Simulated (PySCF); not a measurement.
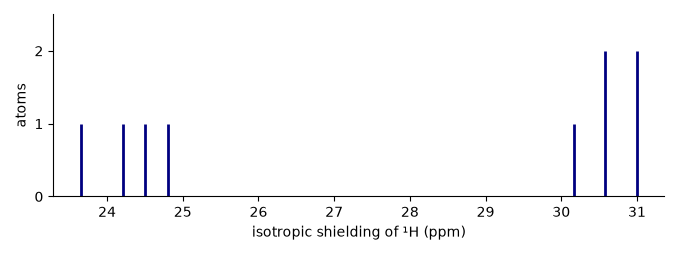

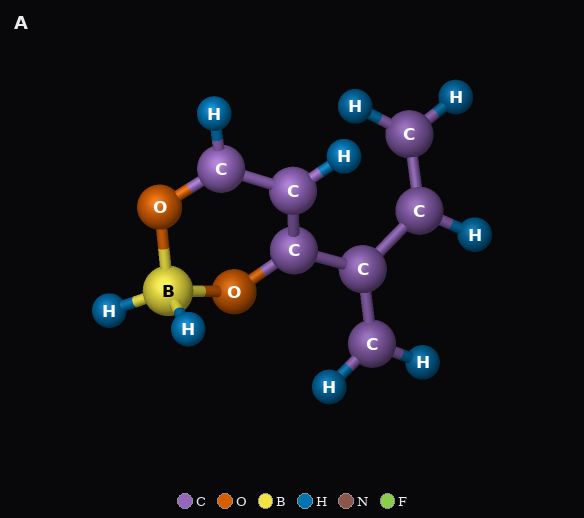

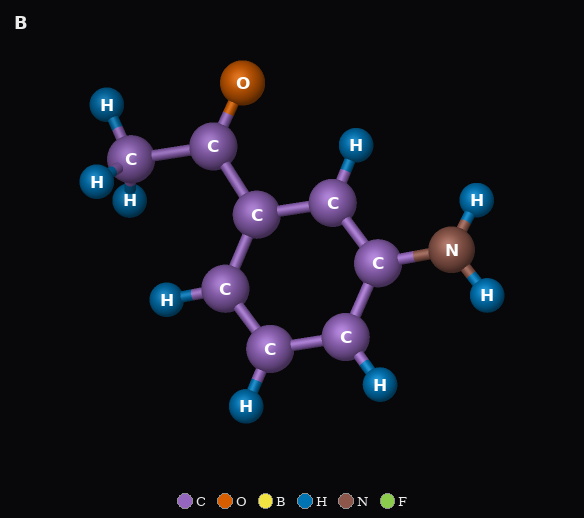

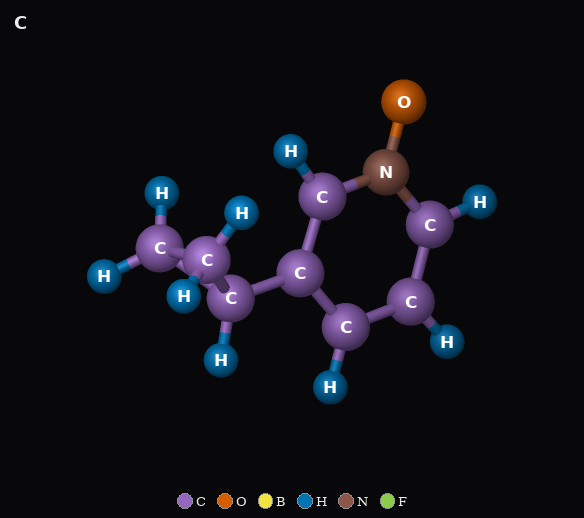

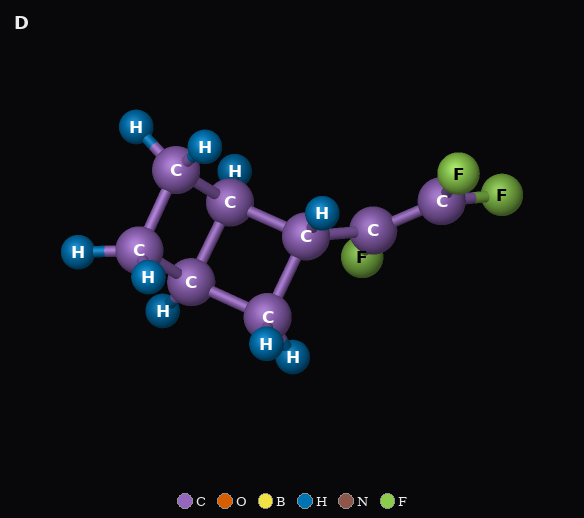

The sticks are computed shieldings of one of the molecules, for one fixed geometry (GFN2-xTB) with near-equal lines merged to their mean. Low shielding means a high chemical shift. Method: GIAO PBE0/pcSseg-1 NMR shielding, non-relativistic, gas phase (PySCF 2.14.0).

Match the spectrum to a structure.

Answer. C, `[O-][n+]1cccc(C2CC2)c1`. Its 9 H atoms give lines at 23.66, 24.21, 24.50, 24.80, 30.16, 30.58 (2 atoms), 30.99 (2 atoms) ppm.

Time and hardware: 4 timed runs behind this (PBE0/pcSseg-1 NMR shielding; inputs of 19 to 20 atoms) took 37 to 55 s of wall time each, on one thread (processor not recorded).
